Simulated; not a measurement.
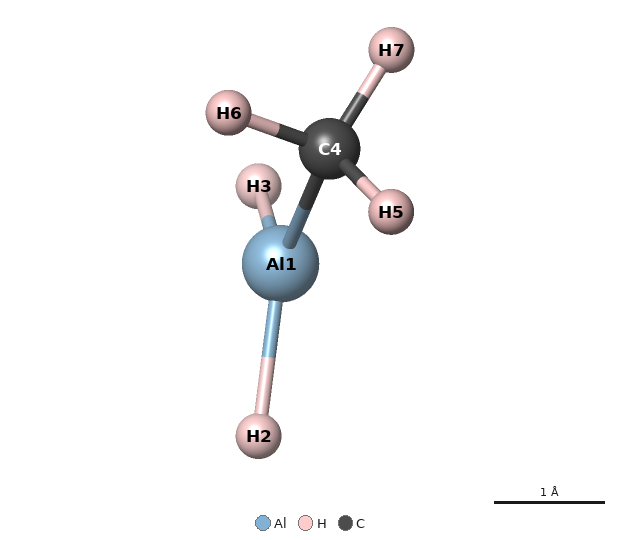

The computed structure is the end point of a PBE0-D4/def2-TZVP optimisation.

Estimate the angles H2–Al1–H3, H2–Al1–C4, Al1–C4–H6, Al1–C4–H5, H5–C4–H7, H5–C4–H6.

```
    angle  degrees
H2–Al1–H3    118.8
H2–Al1–C4    120.6
Al1–C4–H6    109.5
Al1–C4–H5    112.5
 H5–C4–H7    108.6
 H5–C4–H6    106.7
```

Cost: the PBE0-D4/def2-TZVP relaxation behind this (7 atoms in its input) needed 7 s of wall time on 2 threads of Arm Neoverse V1. The host was shared, so the time is rough. The program was a development build.
